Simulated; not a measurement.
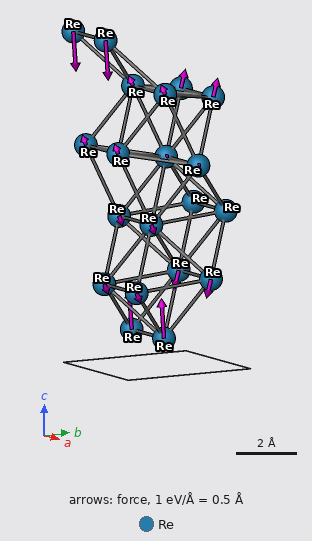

Starting geometry of a slab of composition Re (cut from the P6_3/mmc phase) with the computed forces as purple arrows. The picture is a ball-and-stick view of the 2 × 1 repeat of the cell, outlined in the plane, without the vacuum, seen slightly off an axis.

The slab is the (1 0 1) face of Re.

Method: DFT PBE, scalar-relativistic, plane waves, PAW. (plane-wave cutoff 420 eV; k-point mesh 13 × 7 × 1; occupations gaussian; smearing width 0.1 eV; no spin polarisation; dipole correction; atoms relaxed in a fixed cell; force threshold 0.02 eV/Å; at most 60 steps)

What follows when this structure is relaxed?

It isn't relaxed: the largest force vector, on Re atoms, is 2.79 eV/Å. The atoms end up moving mostly along the starting forces (cosine between the two patterns 0.85). The largest moves relative to the structure's centre, 0.25 Å, are those of Re atoms. The lattice vectors keep their values. Among the contacts that change: Re–Re 2.775 → 2.598 Å, Re–Re 2.756 → 2.594 Å, Re–Re 2.756 → 2.663 Å, Re–Re 2.756 → 2.834 Å. Bond angles that change, for instance: Re–Re–Re 90.0° → 98.5°, Re–Re–Re 60.5° → 64.7°, Re–Re–Re 59.8° → 57.6°. After 6 accepted moves (7 points after the start) the energy has fallen by 0.850 eV per cell of the calculation. Largest force component: 2.8 eV/Å at the start, 0.0099 eV/Å at the end. The line search rejected the trial step at point 5 of the run, counted from 0.

The PBE relaxation behind this (10 atoms in its input) took 4 min on 4 threads of Intel Xeon Platinum 8488C (Sapphire Rapids), with a peak memory of 1.8 GiB. Command: `dft run input.yaml --threads 4 --pin off --max-ram 10240MiB --backend cpu --events-out ev --progress --plain --runs-dir out`. The host was shared with other jobs. The program was a development build.
